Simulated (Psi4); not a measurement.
**Run report: GeHBr, property calculation**

- system: GeHBr, SMILES [GeH][Br]
- method: B3LYP/aug-cc-pVQZ, RKS, dispersion D4 (Psi4 1.11)

The geometry comes from this level: PBE0-D4/def2-TZVP.

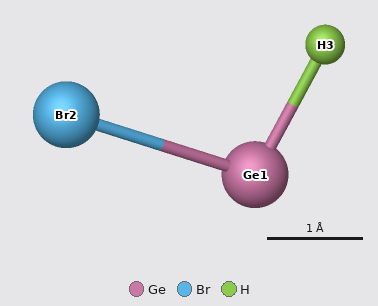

Fig. 1: The input geometry (ball-and-stick view, seen at an oblique angle; atoms are numbered from 1 in the order of the input). Sticks mark near contacts. Bond lengths as drawn: Br–Ge 2.34 Å and Ge–H 1.60 Å.

Input file (job.py):
```python
import psi4

psi4.set_memory('1600 MB')
psi4.set_num_threads(1)
psi4.set_output_file('output.dat', False)

mol = psi4.geometry("""
Ge     0.359400    -0.859900     0.094000
Br     0.673600     1.417200     0.525900
H     -1.044000    -0.622200    -0.633200
""")

options = {'basis': 'aug-cc-pQZ', 'scf_type': 'mem_df'}
psi4.set_options(options)

e_tot, wfn = psi4.energy('B3LYP-D4', return_wfn=True)
psi4.oeprop(wfn, 'WIBERG_LOWDIN_INDICES', 'MAYER_INDICES')
print('E =', round(e_tot, 9))
```

Launch command:
```bash
python job.py
```

Output:
```
Psi4 1.11 release
```

Standard output:
```
QcdbException BasisSetNotFound: BasisSet::construct: Unable to find a basis set for atom 1 for key BASIS among:
  Shell Entries: ['GE']
  Basis Sets: [('AUG-CC-PQZ', 'AUG-CC-PQZ', None)]
  File Path: ., ., ./share/psi4/basis
  Input Blocks:

Traceback (most recent call last):
  [frames left out]
psi4.driver.qcdb.exceptions.BasisSetNotFound: BasisSet::construct: Unable to find a basis set for atom 1 for key BASIS among:
  Shell Entries: ['GE']
  Basis Sets: [('AUG-CC-PQZ', 'AUG-CC-PQZ', None)]
  File Path: ., ., ./share/psi4/basis
  Input Blocks:
```

What the run reported:

| quantity | value |
| --- | --- |
| outcome | refused by the program |
| hardware | 1 thread of Intel Xeon @ 2.60GHz (Ice Lake), 24 GiB of memory available, shared host |

Some settings of this run were drawn to be unusual or wrong (basis set to aug-cc-pQZ (from aug-cc-pVQZ)). The program refused the input: “QcdbException BasisSetNotFound: BasisSet::construct: Unable to find a basis set for atom 1 for key BASIS among:”

Run time: the Psi4 run behind this (3 atoms in its input) lasted 1.1 s of wall time on one thread of Intel Xeon at 2.6 GHz (Ice Lake). The machine was shared, so the time is rough.
